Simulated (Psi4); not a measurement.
**Molecular dynamics, with input and output: SiH$_{4}$O (part 1 of 2)**

System: SiH$_{4}$O.
Method: SVWN-RPA/3-21G, RKS (Psi4 1.11).

The geometry comes from this level: PBE0-D4/def2-TZVP.

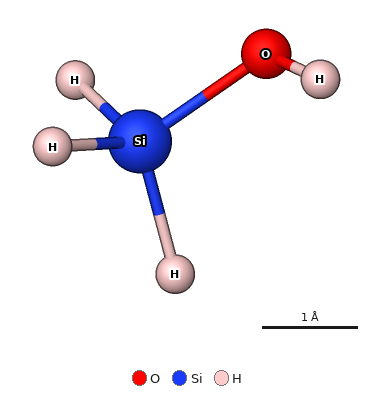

Fig. 1: The structure as given in the input (ball-and-stick view, seen at a tilt). Bond lengths as drawn: H–O 0.96 Å, H–Si 1.48 to 1.49 Å and O–Si 1.65 Å.

## Input (run.py)
```python
import numpy as np
from ase.calculators.psi4 import Psi4
from ase.io import read
from ase import units
from ase.md.velocitydistribution import MaxwellBoltzmannDistribution, Stationary
from ase.md.verlet import VelocityVerlet

atoms = read('h4osi.xyz')
calc = Psi4(atoms=atoms, method='svwn', basis='3-21G', memory='1600MB', num_threads=1, charge=0, multiplicity=1, label='psi4-calc')
atoms.calc = calc

MaxwellBoltzmannDistribution(atoms, temperature_K=1000.0, rng=np.random.default_rng(203))
Stationary(atoms)
dyn = VelocityVerlet(atoms, 1.0 * units.fs)
def show():
    ep, ek = atoms.get_potential_energy(), atoms.get_kinetic_energy()
    print(f'step {dyn.nsteps:3d}  Epot {ep:14.6f}  Ekin {ek:9.6f}  Etot {ep + ek:14.6f} eV  T {atoms.get_temperature():7.1f} K')
dyn.attach(show)
dyn.run(40)
```

## File h4osi.xyz
```
6
H4OSi
O      0.636700    -1.030300     0.419000
Si    -0.035700     0.346500    -0.187000
H      0.069100    -1.629200     0.904700
H     -1.128300     0.045700    -1.152800
H      1.060500     1.064900    -0.875600
H     -0.602300     1.202400     0.891700
```

Launch command:
```bash
python run.py
```

## Output
```
gradient() will perform analytic gradient computation.

   => Loading Basis Set <=

    Name: 3-21G
    Role: ORBITAL
    Keyword: BASIS

         ---------------------------------------------------------
                                   SCF
                              RKS Reference
                        1 Threads,   1525 MiB Core
         ---------------------------------------------------------

  ==> Geometry <==

    Molecular point group: c1
    Full point group: C1

    Geometry (in Angstrom), charge = 0, multiplicity = 1:

       Center              X                  Y                   Z               Mass
    ------------   -----------------  -----------------  -----------------  -----------------
         O            0.308616417105    -0.954404755464     0.489204415218    15.994914619570
         SI          -0.151060832439     0.480563892455    -0.235397916992    27.976926534650
         H            0.347156002019    -1.809043745111    -0.001282439568     1.007825032230
         H           -1.739559729181     0.862225522731    -0.508925934447     1.007825032230
         H            0.452544509678     1.146037033892    -1.567768925109     1.007825032230
         H            0.235297009088     1.607564909374     0.848525178765     1.007825032230

  Running in c1 symmetry.

  Rotational constants: A =      2.51149  B =      0.42375  C =      0.41734 [cm^-1]
  Rotational constants: A =  75292.62097  B =  12703.72081  C =  12511.59968 [MHz]
  Nuclear repulsion =   62.199736027410886

  Charge       = 0
  Multiplicity = 1
  Electrons    = 26
  Nalpha       = 13
  Nbeta        = 13

  ==> Algorithm <==

  SCF Algorithm Type is DF.
  DIIS enabled.
  MOM disabled.
  Fractional occupation disabled.
  Guess Type is SAD.
  Energy threshold   = 1.00e-08
  Density threshold  = 1.00e-08
  Integral threshold = 1.00e-12

  ==> Primary Basis <==

  Basis Set: 3-21G
    Blend: 3-21G
    Number of shells: 20
    Number of basis functions: 30
    Number of Cartesian functions: 30
    Spherical Harmonics?: false
    Max angular momentum: 1

  ==> DFT Potential <==

   => LibXC <=

    Version 7.1.2

   => Composite Functional: SVWN <=

    Slater exchange
    Vosko, Wilk & Nusair (VWN5_RPA)

    Deriv               =              1
    GGA                 =          FALSE
    Meta                =          FALSE

    Exchange Hybrid     =          FALSE
    MP2 Hybrid          =          FALSE

   => Exchange Functionals <=

    1.0000         XC_LDA_X

   => Correlation Functionals <=

    1.0000   XC_LDA_C_VWN_RPA

   => LibXC Density Thresholds  <==

    XC_LDA_C_VWN_RPA:  1.00E-15
    XC_LDA_X:  1.00E-15

   => Molecular Quadrature <=

    Radial Scheme          =       TREUTLER
    Pruning Scheme         =           NONE
    Nuclear Scheme         =       TREUTLER

    Blocking Scheme        =         OCTREE
    BS radius alpha        =              1
    Pruning alpha          =              1
    Radial Points          =             75
    Spherical Points       =            302
    Total Points           =         130786
    Total Blocks           =           1051
    Max Points             =            256
    Max Functions          =             30
    Weights Tolerance      =       1.00E-15

   => Loading Basis Set <=

    Name: (3-21G AUX)
    Role: JKFIT
    Keyword: DF_BASIS_SCF

  ==> Integral Setup <==

  DFHelper Memory: AOs need 0.003 GiB; user supplied 1.095 GiB.
  SCF_SUBTYPE=INCORE selected. In-core MEM_DF algorithm will be used.
  Using in-core AOs.

  ==> MemDFJK: Density-Fitted J/K Matrices <==

    J tasked:                   Yes
    K tasked:                    No
    wK tasked:                   No
    Memory [MiB]:              1120
    Algorithm:                 Core
    Schwarz Cutoff:           1E-12
    Mask sparsity (%):       0.2222
    Fitting Condition:        1E-10

   => Auxiliary Basis Set <=

  Basis Set: (3-21G AUX)
    Blend: DEF2-UNIVERSAL-JKFIT
    Number of shells: 87
    Number of basis functions: 328
    Number of Cartesian functions: 328
    Spherical Harmonics?: false
    Max angular momentum: 4

  Cached 100.0% of DFT collocation blocks in 0.023 [GiB].

  Minimum eigenvalue in the overlap matrix is 3.5298472886E-02.
  Reciprocal condition number of the overlap matrix is 1.0839420032E-02.
    Using symmetric orthogonalization.

  ==> Pre-Iterations <==

  SCF Guess: Superposition of Atomic Densities via on-the-fly atomic UHF (no occupation information).

   -------------------------
    Irrep   Nso     Nmo
   -------------------------
     A         30      30
   -------------------------
    Total      30      30
   -------------------------

  ==> Iterations <==

                           Total Energy        Delta E     RMS |[F,P]|

   @DF-RKS iter SAD:  -363.48707708989355   -3.63487e+02   0.00000e+00
   @DF-RKS iter   1:  -363.78700177825351   -2.99925e-01   2.00472e-02 DIIS/ADIIS
   @DF-RKS iter   2:  -362.76677776064861    1.02022e+00   5.35177e-02 DIIS/ADIIS
   @DF-RKS iter   3:  -363.90733627633267   -1.14056e+00   6.88810e-03 DIIS/ADIIS
   @DF-RKS iter   4:  -363.92312536857918   -1.57891e-02   1.03844e-03 DIIS/ADIIS
   @DF-RKS iter   5:  -363.92373893117389   -6.13563e-04   4.20275e-04 DIIS/ADIIS
   @DF-RKS iter   6:  -363.92384038412416   -1.01453e-04   5.51517e-05 DIIS
   @DF-RKS iter   7:  -363.92384193703384   -1.55291e-06   5.54908e-06 DIIS
   @DF-RKS iter   8:  -363.92384196099698   -2.39631e-08   1.43121e-06 DIIS
   @DF-RKS iter   9:  -363.92384196275515   -1.75817e-09   2.32971e-07 DIIS
   @DF-RKS iter  10:  -363.92384196278073   -2.55795e-11   1.42982e-08 DIIS
   @DF-RKS iter  11:  -363.92384196278078   -5.68434e-14   5.77684e-09 DIIS
  Energy and wave function converged.

  ==> Post-Iterations <==

   Electrons on quadrature grid:
      Ntotal   =   25.9999978070 ; deviation = -2.193e-06

    Orbital Energies [Eh]
    ---------------------

    Doubly Occupied:

       1A    -64.700153     2A    -18.547634     3A     -5.038144
       4A     -3.482256     5A     -3.479220     6A     -3.478971
       7A     -0.940970     8A     -0.543871     9A     -0.437458
      10A     -0.340906    11A     -0.337352    12A     -0.282495
      13A     -0.264151

    Virtual:

      14A     -0.059240    15A      0.029376    16A      0.032355
      17A      0.065118    18A      0.092709    19A      0.260147
      20A      0.262967    21A      0.303190    22A      0.344906
      23A      0.880857    24A      0.999284    25A      1.000055
      26A      1.014622    27A      1.363885    28A      1.388854
      29A      1.568571    30A      2.572502

    Final Occupation by Irrep:
              A
    DOCC [    13 ]
    NA   [    13 ]
    NB   [    13 ]

  @DF-RKS Final Energy:  -363.92384196278078

   => Energetics <=

    Nuclear Repulsion Energy =             62.1997360274108857
    One-Electron Energy =                -628.2270717333140055
    Two-Electron Energy =                 231.6813049348883453
    DFT Exchange-Correlation Energy =     -29.5778111917659530
    Empirical Dispersion Energy =           0.0000000000000000
    VV10 Nonlocal Energy =                  0.0000000000000000
    Total Energy =                       -363.9238419627807843

Computation Completed

Properties will be evaluated at   0.000000,   0.000000,   0.000000 [a0]

Properties computed using the SCF density matrix

 Multipole Moments:

 ------------------------------------------------------------------------------------
     Multipole            Electronic (a.u.)      Nuclear  (a.u.)        Total (a.u.)
 ------------------------------------------------------------------------------------

 L = 1.  Multiply by 2.5417464519 to convert [e a0] to [Debye]
 Dipole X            :          0.7310799           -0.6623160            0.0687639
 Dipole Y            :         -2.4920856            1.6996956           -0.7923900
 Dipole Z            :          0.6236462           -1.1553552           -0.5317090
 Magnitude           :                                                    0.9567261

 ------------------------------------------------------------------------------------

	total time  =          1 seconds =       0.02 minutes

         ------------------------------------------------------------
                                   SCF GRAD
         ------------------------------------------------------------

  ==> Geometry <==

    Molecular point group: c1
    Full point group: C1

    Geometry (in Angstrom), charge = 0, multiplicity = 1:

       Center              X                  Y                   Z               Mass
    ------------   -----------------  -----------------  -----------------  -----------------
         O            0.308616417105    -0.954404755464     0.489204415218    15.994914619570
         SI          -0.151060832439     0.480563892455    -0.235397916992    27.976926534650
         H            0.347156002019    -1.809043745111    -0.001282439568     1.007825032230
         H           -1.739559729181     0.862225522731    -0.508925934447     1.007825032230
         H            0.452544509678     1.146037033892    -1.567768925109     1.007825032230
         H            0.235297009088     1.607564909374     0.848525178765     1.007825032230

  Nuclear repulsion =   62.199736027410886

  ==> Basis Set <==

  Basis Set: 3-21G
    Blend: 3-21G
    Number of shells: 20
    Number of basis functions: 30
    Number of Cartesian functions: 30
    Spherical Harmonics?: false
    Max angular momentum: 1

  ==> DFJKGrad: Density-Fitted SCF Gradients <==

    Gradient:                    1
    J tasked:                  Yes
    K tasked:                   No
    wK tasked:                  No
    Integrals threads:           1
    Memory [MiB]:             1144
    Schwarz Cutoff:          1E-12
    Fitting Condition:       1E-10

   => Auxiliary Basis Set <=

  Basis Set: (3-21G AUX)
    Blend: DEF2-UNIVERSAL-JKFIT
    Number of shells: 87
    Number of basis functions: 328
    Number of Cartesian functions: 328
    Spherical Harmonics?: false
    Max angular momentum: 4

  ==> DFT Potential <==

   => LibXC <=

    Version 7.1.2

   => Composite Functional: SVWN <=

    Slater exchange
    Vosko, Wilk & Nusair (VWN5_RPA)

    Deriv               =              1
    GGA                 =          FALSE
    Meta                =          FALSE

    Exchange Hybrid     =          FALSE
    MP2 Hybrid          =          FALSE

   => Exchange Functionals <=

    1.0000         XC_LDA_X

   => Correlation Functionals <=

    1.0000   XC_LDA_C_VWN_RPA

   => LibXC Density Thresholds  <==

    XC_LDA_C_VWN_RPA:  1.00E-15
    XC_LDA_X:  1.00E-15

   => Molecular Quadrature <=

    Radial Scheme          =       TREUTLER
    Pruning Scheme         =           NONE
    Nuclear Scheme         =       TREUTLER

    Blocking Scheme        =         OCTREE
    BS radius alpha        =              1
    Pruning alpha          =              1
    Radial Points          =             75
    Spherical Points       =            302
    Total Points           =         130786
    Total Blocks           =           1051
    Max Points             =            256
    Max Functions          =             30
    Weights Tolerance      =       1.00E-15

  -Total Gradient:
     Atom            X                  Y                   Z
    ------   -----------------  -----------------  -----------------
       1       -0.002792608879     0.003953263798     0.001955488712
       2        0.023161572330    -0.074137887441     0.000624668781
       3        0.001146971098     0.007298139017     0.004065332087
       4       -0.027128462457     0.018967933732    -0.006936568205
       5        0.000473416915     0.022411627869    -0.015897743420
       6        0.005157055935     0.021532091690     0.016171940506

	total time  =          0 seconds =       0.00 minutes
```

## Standard output
```
step   0  Epot   -9903.280530  Ekin  1.195544  Etot   -9902.084986 eV  T  1541.5 K
step   1  Epot   -9903.245171  Ekin  1.164679  Etot   -9902.080492 eV  T  1501.7 K
step   2  Epot   -9903.182959  Ekin  1.099514  Etot   -9902.083446 eV  T  1417.7 K
step   3  Epot   -9903.060526  Ekin  0.976485  Etot   -9902.084041 eV  T  1259.1 K
step   4  Epot   -9902.871323  Ekin  0.791987  Etot   -9902.079337 eV  T  1021.2 K
step   5  Epot   -9902.685564  Ekin  0.610579  Etot   -9902.074985 eV  T   787.3 K
step   6  Epot   -9902.571342  Ekin  0.497072  Etot   -9902.074270 eV  T   640.9 K
step   7  Epot   -9902.538351  Ekin  0.460805  Etot   -9902.077546 eV  T   594.2 K
step   8  Epot   -9902.535960  Ekin  0.454912  Etot   -9902.081049 eV  T   586.6 K
step   9  Epot   -9902.517711  Ekin  0.439410  Etot   -9902.078300 eV  T   566.6 K
step  10  Epot   -9902.522679  Ekin  0.446538  Etot   -9902.076141 eV  T   575.8 K
step  11  Epot   -9902.576636  Ekin  0.494172  Etot   -9902.082465 eV  T   637.2 K
step  12  Epot   -9902.603633  Ekin  0.521186  Etot   -9902.082447 eV  T   672.0 K
step  13  Epot   -9902.603865  Ekin  0.528032  Etot   -9902.075833 eV  T   680.8 K
step  14  Epot   -9902.669594  Ekin  0.596043  Etot   -9902.073551 eV  T   768.5 K
step  15  Epot   -9902.835989  Ekin  0.757648  Etot   -9902.078341 eV  T   976.9 K
step  16  Epot   -9903.032749  Ekin  0.947150  Etot   -9902.085599 eV  T  1221.2 K
step  17  Epot   -9903.149118  Ekin  1.060109  Etot   -9902.089009 eV  T  1366.9 K
step  18  Epot   -9903.133297  Ekin  1.049228  Etot   -9902.084070 eV  T  1352.9 K
step  19  Epot   -9903.050445  Ekin  0.971645  Etot   -9902.078800 eV  T  1252.8 K
step  20  Epot   -9902.971168  Ekin  0.889790  Etot   -9902.081377 eV  T  1147.3 K
step  21  Epot   -9902.869904  Ekin  0.788044  Etot   -9902.081860 eV  T  1016.1 K
step  22  Epot   -9902.741321  Ekin  0.663335  Etot   -9902.077986 eV  T   855.3 K
step  23  Epot   -9902.642162  Ekin  0.567365  Etot   -9902.074797 eV  T   731.6 K
step  24  Epot   -9902.621485  Ekin  0.546482  Etot   -9902.075002 eV  T   704.6 K
step  25  Epot   -9902.675479  Ekin  0.596660  Etot   -9902.078820 eV  T   769.3 K
step  26  Epot   -9902.744439  Ekin  0.660102  Etot   -9902.084338 eV  T   851.1 K
step  27  Epot   -9902.748231  Ekin  0.662042  Etot   -9902.086190 eV  T   853.6 K
step  28  Epot   -9902.666072  Ekin  0.584892  Etot   -9902.081180 eV  T   754.2 K
step  29  Epot   -9902.574307  Ekin  0.497949  Etot   -9902.076358 eV  T   642.1 K
step  30  Epot   -9902.549633  Ekin  0.474098  Etot   -9902.075535 eV  T   611.3 K
step  31  Epot   -9902.607659  Ekin  0.531076  Etot   -9902.076583 eV  T   684.8 K
step  32  Epot   -9902.727763  Ekin  0.647886  Etot   -9902.079877 eV  T   835.4 K
step  33  Epot   -9902.860643  Ekin  0.777889  Etot   -9902.082754 eV  T  1003.0 K
step  34  Epot   -9902.960660  Ekin  0.877046  Etot   -9902.083614 eV  T  1130.9 K
step  35  Epot   -9903.008095  Ekin  0.924366  Etot   -9902.083729 eV  T  1191.9 K
step  36  Epot   -9902.996034  Ekin  0.912503  Etot   -9902.083532 eV  T  1176.6 K
step  37  Epot   -9902.927732  Ekin  0.847096  Etot   -9902.080636 eV  T  1092.2 K
step  38  Epot   -9902.847516  Ekin  0.772312  Etot   -9902.075204 eV  T   995.8 K
step  39  Epot   -9902.828366  Ekin  0.753241  Etot   -9902.075124 eV  T   971.2 K
step  40  Epot   -9902.872147  Ekin  0.792397  Etot   -9902.079750 eV  T  1021.7 K
```

## Trajectory as extended XYZ (Å, eV, eV/Å), 34 of the 41 frames kept, from step=0 to step=40
```
6
Properties=species:S:1:pos:R:3:forces:R:3 step=0 energy=-9903.28061
O     0.6367   -1.0303    0.4190    1.5923  -0.2945  -0.2441
Si   -0.0357    0.3465   -0.1870   -0.3352   0.8258  -0.3806
H     0.0691   -1.6292    0.9047   -0.8488  -1.3204   0.9667
H    -1.1283    0.0457   -1.1528   -0.3899   0.0984  -0.3911
H     1.0605    1.0649   -0.8756    0.2097   0.2359  -0.1873
H    -0.6023    1.2024    0.8917   -0.2277   0.4537   0.2369
6
Properties=species:S:1:pos:R:3:forces:R:3 step=1 energy=-9903.24525
O     0.6285   -1.0299    0.4186    2.0345   0.1083  -0.4101
Si   -0.0306    0.3443   -0.1814   -1.3613   1.0192  -0.9609
H     0.0893   -1.6585    0.8746   -1.1827  -1.7496   1.2010
H    -1.1378    0.0321   -1.2097    0.1307   0.2158   0.2950
H     0.9930    1.0917   -0.9164    0.5991   0.2364  -0.2895
H    -0.5591    1.2743    0.8698   -0.2198   0.1685   0.1628
6
Properties=species:S:1:pos:R:3:forces:R:3 step=2 energy=-9903.18304
O     0.6216   -1.0295    0.4180    1.6910  -0.5436   0.1577
Si   -0.0259    0.3424   -0.1761   -2.1212   1.4050  -1.4203
H     0.0982   -1.7045    0.8561   -0.6919  -1.1111   0.6946
H    -1.1460    0.0206   -1.2638    0.4740   0.2933   0.8304
H     0.9313    1.1208   -0.9600    0.8334   0.1453  -0.3128
H    -0.5179    1.3477    0.8495   -0.1834  -0.1864   0.0515
6
Properties=species:S:1:pos:R:3:forces:R:3 step=4 energy=-9902.87140
O     0.6104   -1.0303    0.4176    0.6118  -2.8287   1.5556
Si   -0.0189    0.3403   -0.1672   -2.7445   2.4797  -2.2354
H     0.1036   -1.8166    0.8316    0.6666   1.2221  -0.6202
H    -1.1471    0.0064   -1.3445    0.7140   0.3449   1.4464
H     0.8324    1.1812   -1.0553    0.8746  -0.3216  -0.0331
H    -0.4406    1.4858    0.8095   -0.1216  -0.8941  -0.1103
```

The Psi4 run behind this (6 atoms in its input) took 44 s (wall time) on one thread of Intel Xeon 6975P-C (Granite Rapids). The host was shared with other jobs.
